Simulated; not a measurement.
The transmission against energy computed for linear Na chain, one atom replaced by H.

Method: DFT PBE, plane waves, PAW; transmission of a junction in a chain. Settings: lattice sites 14, setting base run, cutoff 420 eV, 1×1×3 k-mesh, Fermi-Dirac occupations, smearing width 0.05 eV, defect one atom replaced by H, box width 7.5 Å. The program's warnings: xc potential rough in thin density. The program calls the step of the lead's Hamiltonian too large. The largest term of its error estimate for the conductance is 12 %.

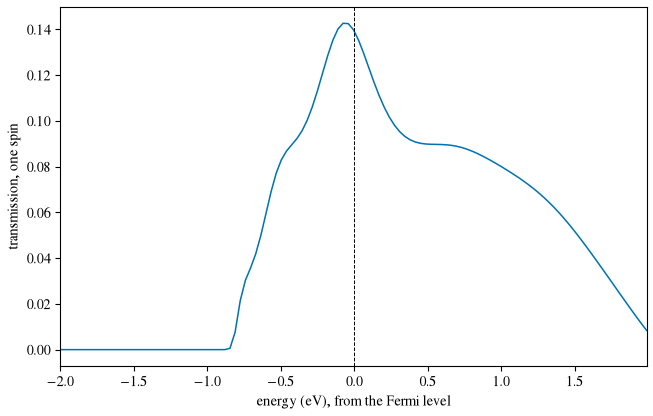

Transmission, one spin, plotted against energy.

Question: What are the main numbers here, and why do they look so?

Each channel passes at most one electron wave, so a value between whole numbers means that at least one channel is partly reflected. The transmission at the Fermi level comes to 0.139.

Cost of the run (SCF and transmission, PBE, Na13H, 14 atoms, k-mesh 1×1×3, cutoff 420 eV): 9.1 s of wall time on 4 threads of AMD EPYC 9R45 (Zen 5), shared host.

[Hosts, paths, dates, database ids (printed as entryN), source tags and the programs' standing remarks are cut or masked in the printed files.]
